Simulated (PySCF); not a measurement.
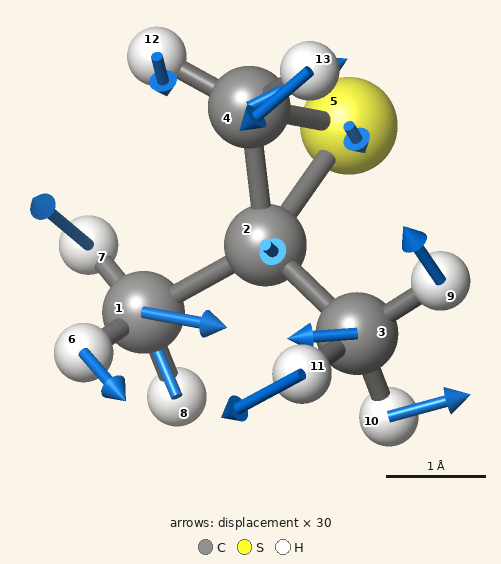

This is a relaxation of C4H8S. The starting structure is drawn; blue arrows show the displacements, magnified 30 times. The two geometries are superimposed by the best rigid fit.

Style: ball-and-stick. Shown at a tilt.

The start comes from GFN2-xTB. Its atoms were then displaced at random by about 0.01 Å.

Theory: PBE0-D3(BJ)/def2-TZVP geometry optimisation, gas phase (PySCF 2.14.0, density-fitted response routines). 

What happened in the run?

Answer. After 9 geometry steps the energy has fallen by 2.71 kcal/mol. H7 moves most after the best rigid fit: 0.044 Å. Largest moves by element: H 0.044 Å, C 0.037 Å, S 0.016 Å. Near-neighbour distances that change, for instance: C4–H13 1.134 → 1.085 Å, C1–C2 1.535 → 1.505 Å, C1–H7 1.064 → 1.090 Å, C3–H9 1.067 → 1.090 Å. Among the angles between lasting bonds that change: C2–C4–H12 121.4° → 118.1°, S5–C4–H13 112.0° → 115.3°, H6–C1–H7 111.5° → 108.8°. The run took 2.9 min on 1 thread of Arm Neoverse V1 (shared host).
